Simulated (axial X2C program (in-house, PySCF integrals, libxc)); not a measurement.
# Run report: AtF⁻, relativistic diatomic calculation

AtF⁻, single determinant with Ω = 1/2. Computed at this level: PBE0, two-component X2C with atomic mean-field Coulomb and Gaunt terms, At dyall-acv3z, F dyall-av3z (cores contracted) (axial X2C program (in-house, PySCF integrals, libxc)).

**Input**
```
{"zs": [85, 9], "q": -1, "bas": ["dyall-acv3z", "dyall-av3z"], "levels": ["PBE0", "HF", "PW91"], "cc": true, "r0": 2.11, "thr": -1.0, "nmax": 90, "npts": 10, "nst": 2, "ntry": 6}
```

The line is the task of a batch: nuclear charges, charge, bases, the levels to run, a first guess of the distance and further settings. This report covers PBE0 with spin-orbit coupling. The log is that of the reference distance 2.444 Å, started from orbitals converged before.

The run was one of a batch that the task file lists, launched with:
```bash
python <driver script> task.json out
```

**Log**
```
two-component X2C + atomic mean field  PBE0
basis functions 218  fitting functions 1181  grid points 5081
iter        total energy     max residual
   1     -22984.653680412     1.72e-05
   2     -22984.653680412     1.67e-06
converged
one-electron -31697.93934627  Coulomb 9002.33287999  exact exchange -106.25152844  xc functional -325.45668567  nuclear repulsion 165.63852960  atomic mean-field constant -22.97752963
```

**The points of the curve**

```
R (Å)    E (hartree)  dipole (D; origin at the first atom, positive when the second is positive)  highest filled (eV)  lowest empty (eV)
2.224  −22984.649200                                                                       −3.86                −0.01               2.49
2.297  −22984.652041                                                                       −4.43                −0.22               2.31
2.371  −22984.653404                                                                       −4.96                −0.43               2.13
2.444  −22984.653680                                                                       −5.45                −0.62               1.95
2.530  −22984.653024                                                                       −5.99                −0.83               1.75
2.615  −22984.651650                                                                       −6.49                −1.02               1.56
2.725  −22984.649250                                                                       −7.09                −1.24               1.33
```

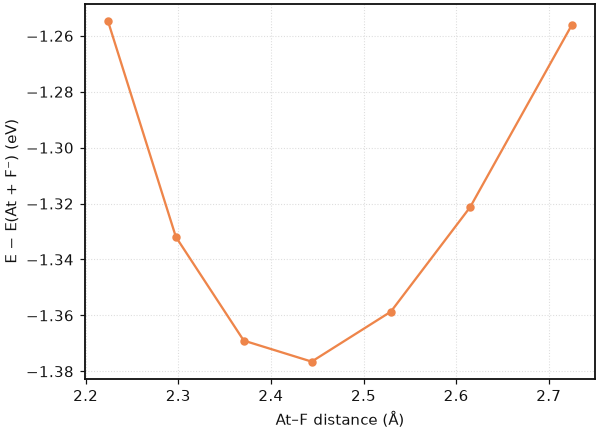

*Energy at 7 bond lengths, for one set of occupations held fixed; the line joins the points.*

A polynomial of degree 5 through 7 points gives rₑ = 2.429 Å, ωₑ = 257.1 cm⁻¹, ωₑxₑ = 2.2 cm⁻¹ and Bₑ = 0.1639 cm⁻¹. The minimum lies 1.38 eV below At + F⁻, each computed as one determinant at the same level.

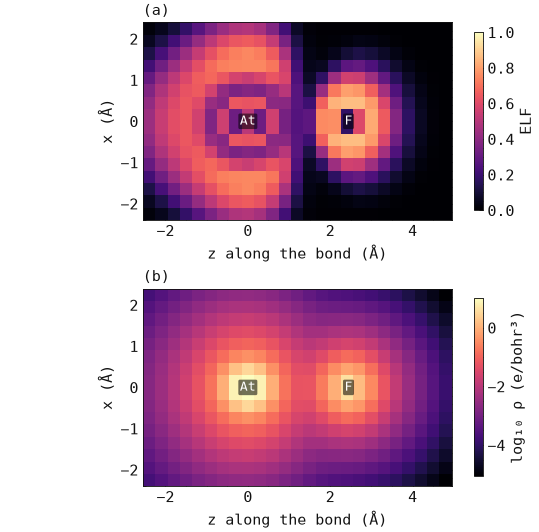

*(a) electron localisation function; (b) electron density on a logarithmic scale, in a plane that holds the axis, at 2.44 Å, on points 0.3 Å apart (one half computed, the other mirrored); the structure near the nuclei is finer than these points.*

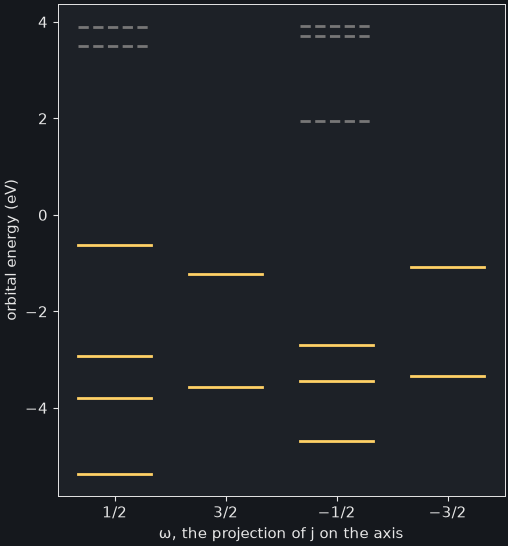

*Orbital energies near the frontier at 2.44 Å, filled (solid) and empty (dashed).*

The highest filled spinor (1/2; 75 % At p, 15 % F p) lies at −0.62 eV, the lowest empty one (−1/2; 69 % At p, 18 % F p) at 1.95 eV.

**Results in brief**

- outcome: converged
- bond length rₑ: 2.429 Å
- ωₑ: 257.1 cm⁻¹
- energy at the minimum: −22984.65370 hartree
- depth below the fragments: 1.38 eV
- hardware: 1 thread of AMD EPYC (Zen 4), 24 GiB of memory available, shared host
- wall time: 7.7 s
- peak memory: 1 GiB

**Remarks**

Caveats: 7 of the 10 points asked for were kept.
